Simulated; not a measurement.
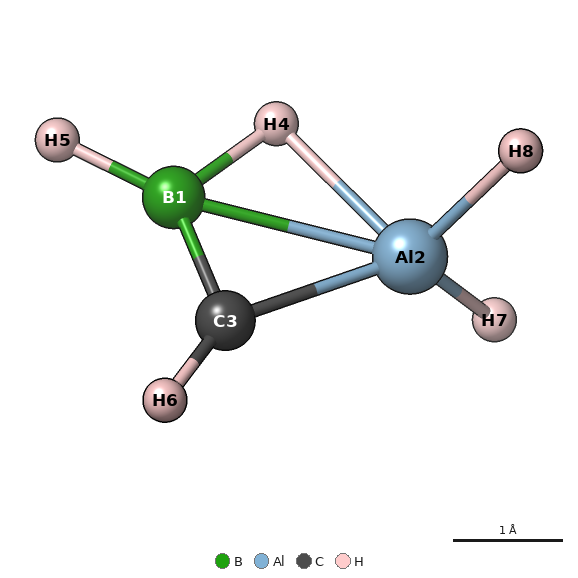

Atoms carry their numbers in the input. State: charge −1, singlet. The geometry was computed by an optimisation with PBE-D4/def2-SVPD. No frequency run is at hand to confirm it as a minimum.

Which atoms are bonded, and how long are the bonds?

| bond | length (Å) |
| --- | --- |
| B1–Al2 | 2.257 |
| B1–C3 | 1.454 |
| B1–H4 | 1.311 |
| B1–H5 | 1.229 |
| Al2–C3 | 1.910 |
| Al2–H4 | 1.895 |
| Al2–H7 | 1.642 |
| Al2–H8 | 1.642 |
| C3–H6 | 1.098 |

Cost: the calculation behind this (8 atoms in its input) took 35 s on 2 threads of Arm Neoverse V1. The host was shared with other jobs. The program was a development build.
